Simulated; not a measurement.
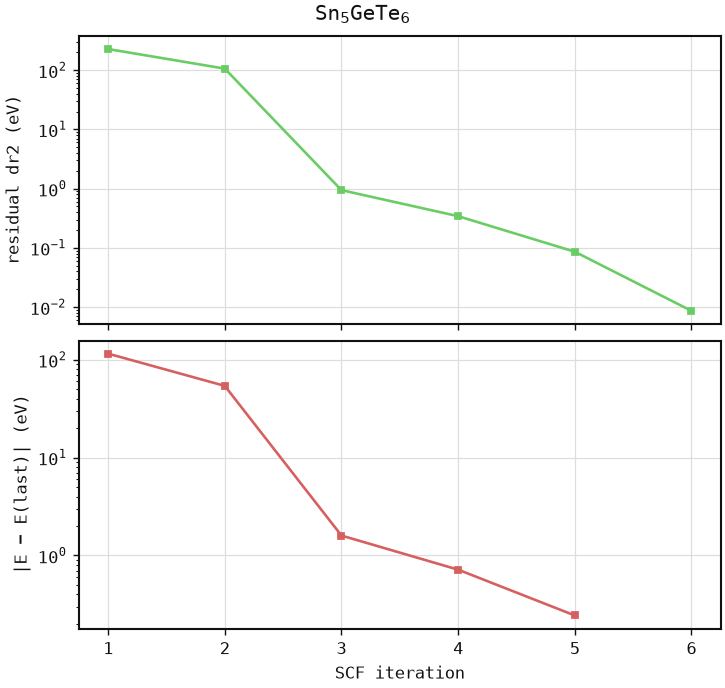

The plot shows the SCF iterations of a calculation: density residual dr2, distance of the Harris–Foulkes energy from its last value. dr2 is the charge part; the magnetisation has a residual of its own.

Sn$_{5}$GeTe$_{6}$ (12 atoms in the cell), run with an electronic-structure code.

```
crystal:
  lattice:
    - [4.4927898917, 0.0, 0.0]
    - [0.0, 4.4927898917, 0.0]
    - [0.0, 0.0, 19.0332128049]
  atoms:
    - { symbol: Sn, position: [0.0, 0.0, 0.6639708226], spin: 3.0 }
    - { symbol: Sn, position: [0.5, 0.5, 0.8310879211], spin: 2.0 }
    - { symbol: Sn, position: [0.0, 0.0, 0.0], spin: 1.0 }
    - { symbol: Sn, position: [0.5, 0.5, 0.1689120789], spin: 2.0 }
    - { symbol: Sn, position: [0.0, 0.0, 0.3360291774], spin: 3.0 }
    - { symbol: Ge, position: [0.5, 0.5, 0.5], spin: 3.0 }
    - { symbol: Te, position: [0.0, 0.0, 0.8325965953], spin: 2.0 }
    - { symbol: Te, position: [0.5, 0.5, 0.0], spin: 3.0 }
    - { symbol: Te, position: [0.0, 0.0, 0.1674034047], spin: 2.0 }
    - { symbol: Te, position: [0.5, 0.5, 0.3401408076], spin: 2.0 }
    - { symbol: Te, position: [0.0, 0.0, 0.5], spin: 2.0 }
    - { symbol: Te, position: [0.5, 0.5, 0.6598591924], spin: 3.0 }
basis:
  ecutwfc: 420
kpoints:
  mp_grid: { grid: [9, 9, 3] }
hamiltonian:
  xc: pbe
  pseudopotentials: { kind: nc }
scf:
  occupations: { method: gaussian, width: 0.02 }
output:
  forces: true
  eigenvalues: true
  stress: true
magnetization:
  spin_polarized: true
```

Launched with:
```bash
dft run input.yaml --threads 1 --pin off --max-ram 2560MiB --backend cpu --events-out ev --progress --plain --runs-dir out
```

Q: How did this run end?

A: It did not finish: the time limit cut it off after 6 iterations. The residual is still falling at the last step (down to 9 × 10⁻³).

Q: What is the residual at the start and at the end?

A: It starts near 200 and ends near 9 × 10⁻³ eV.

Timing: the run behind this (12 atoms in its input) was stopped at its time limit after 4.9 min of wall time on one thread of Arm Neoverse V2, with a peak memory of 1.6 GiB. The host was shared, so the time is rough. The program was a development build.
